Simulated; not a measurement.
**ZrRuN2: a trial structure relaxed**

Aim: relax a trial structure of ZrRuN2 and see where it ends.

Program: an electronic-structure code. Level of theory: DFT PBE, scalar-relativistic, plane waves, PAW. These are calculated values, not measurements.

1 further run of the same task is left out (it didn't finish).

### 1 The system as given

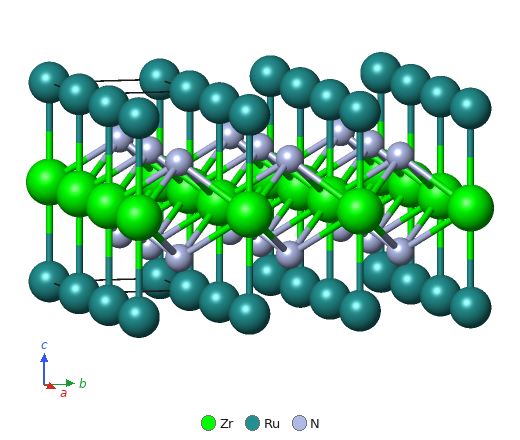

Start, viewed slightly off an axis; zirconium green, ruthenium teal, nitrogen light blue. 3×3×1 cells are drawn. Atoms on the faces are drawn again on the opposite ones.

Coordinates:

```
CELL_PARAMETERS angstrom
3.29222 0.00000 0.00000
0.00000 3.29222 0.00000
0.00000 0.00000 5.75458
ATOMIC_POSITIONS crystal
Zr 0.00000 0.00000 0.50000
Ru 0.00000 0.00000 0.00000
N 0.50000 0.50000 0.74076
N 0.50000 0.50000 0.25924
```

A structure generator made this guess: random cell by space group and Wyckoff sites (P4/mmm, No. 123). The dimensions are guesses.

### 2 A first look at the guess

File input.yaml:

```yaml
crystal:
  lattice:
    - [3.29222009, 0.0, 0.0]
    - [0.0, 3.29222009, 0.0]
    - [0.0, 0.0, 5.75458227]
  atoms:
    - { symbol: Zr, position: [0.0, 0.0, 0.5] }
    - { symbol: Ru, position: [0.0, 0.0, 0.0], spin: 1.0 }
    - { symbol: "N", position: [0.5, 0.5, 0.74076002] }
    - { symbol: "N", position: [0.5, 0.5, 0.25923998] }
basis:
  ecutwfc: 420
kpoints:
  mp_grid: { grid: [6, 6, 4] }
hamiltonian:
  xc: pbe
scf:
  occupations: { method: gaussian, width: 0.1 }
  lower_state_search: "off"
output:
  forces: true
  stress: true
  eigenvalues: true
  populations: true
magnetization:
  spin_polarized: true
```

Started as:

```sh
> dft run input.yaml --threads 1 --pin off --max-ram 2560MiB --backend cpu --events-out ev --progress --plain --runs-dir out
```

Standard output, cut to the lines that bear on the results:

```text
[...]
SCF converged after 22 iterations
Magnetization: 2.5700 μB (20.2850 up, 17.7150 down)
Absolute magnetization: 2.7635 μB (∫|ρ↑−ρ↓|, with the PAW one-centre terms)
Spin contamination: 0.1699 ħ² per cell (⟨S²⟩ above its minimum at these occupations)
Per-site moments (μB) at R_I (Å): [(0.0749215690696299, 1.117478636189716), (2.184153974766926, 1.1405365328493555), (0.04006380577727244, 1.117478636189716), (0.040063805777272296, 1.117478636189716)]
Free energy (F): -10825.794989 eV
[...]
E sigma→0 (E₀):  -10825.784547 eV
Entropy (-TS):   -0.020885 eV (-5.221 meV/atom)
Fermi energy:    11.425912 eV
[...]
--- Forces (eV/Å), atoms counted from 1 ---
  atom   1  Zr    -0.00000000     0.00000000     0.00000000
  atom   2  Ru    -0.00000000    -0.00000000     0.00000000
  atom   3  N      0.00000000     0.00000000    -1.33876806
  atom   4  N      0.00000000     0.00000000     1.33876806
[...]
--- Stress (GPa, compression-positive) ---
      -41.725668       0.000000       0.000000
        0.000000     -41.725668       0.000000
        0.000000       0.000000     -19.268302
  P = ⅓ Tr σ = -34.2399 GPa (-342.399 kbar)
--- Band table (eV; the first three rows and the last of 60) ---
[... band rows left out ...]
[...]
--- Löwdin populations: 4 sites ---
  site symbol       q [e]    m [muB]
     0     Zr     11.0193     0.1320
     1     Ru     15.3468     2.3132
     2      N      5.7352     0.0535
     3      N      5.7352     0.0535
  spilling = 0.004304 (of n_electrons = 38.000000)
```

It took 5.4 s on 1 thread of Intel Xeon 6975P-C (Granite Rapids), shared host; peak memory 0.43 GiB.

Per atom:

| atom | moment in the atom's sphere (μB) | Löwdin electrons |
| --- | --- | --- |
| Zr1 | 0.07 | 11.02 |
| Ru2 | 2.18 | 15.35 |
| N3 | 0.04 | 5.74 |
| N4 | 0.04 | 5.74 |

The Löwdin counts miss 0.16 of the 38 electrons, which the atomic orbitals do not span, so they are no charges.

The probe gives pressure -34.2 GPa, largest force 1.34 eV/Å, gap on this mesh none (metal). A cheap, loose relaxation comes first.

[end of part 1 of 3]
